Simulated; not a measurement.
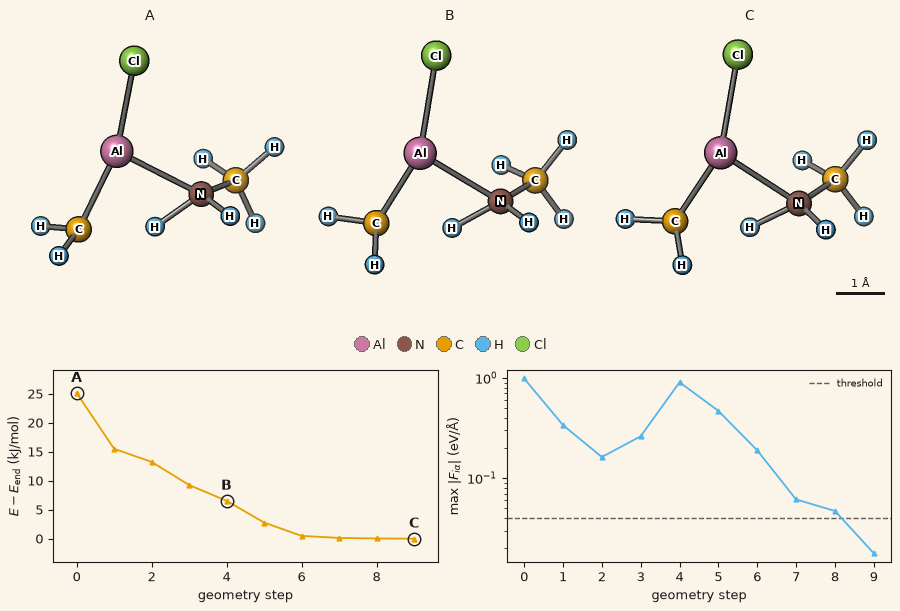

Frames of a constrained relaxation of C2H7AlClN, marked on the history of the run. The picture is a ball-and-stick view, seen at a tilt.

The reaction that was planned forms N2–H5 and breaks Al1–N2, C4–H5 (atoms numbered from 1 in input order).

These are results of RKS PBE0-D4/def2-SVP, not measurements. Set-up: held fixed: the distance between atoms 2 (N) and 5 (H), the distance between atoms 1 (Al) and 2 (N), the distance between atoms 4 (C) and 5 (H), counting from 1; force threshold 0.04 eV/Å; at most 150 steps.

> What happens along the run?

The atom that moves furthest after the best rigid fit is an H atom (0.60 Å). Largest moves by element: H 0.60 Å, Cl 0.46 Å, N 0.20 Å, C 0.19 Å, Al 0.12 Å. Near-neighbour distances that change, for instance: Al–Cl 2.045 → 2.106 Å, Al–C 1.909 → 1.850 Å, C–H 1.090 → 1.102 Å. Among the angles between lasting bonds that change: C–Al–Cl 165.4° → 151.1°, Al–C–H 116.1° → 124.3°, H–N–H 108.7° → 115.9°. The energy falls by 25.1 kJ/mol in 9 geometry steps. Largest force component left free by the constraints: 0.99 eV/Å at the start, 0.018 eV/Å at the end. The run took 14 s on 8 threads of Arm Neoverse V1, with other jobs on the host. From step 0 to 4: an H atom moves most (0.41 Å), energy −18.6 kJ/mol. From step 4 to 9: the Cl atom moves most (0.23 Å), energy −6.54 kJ/mol.
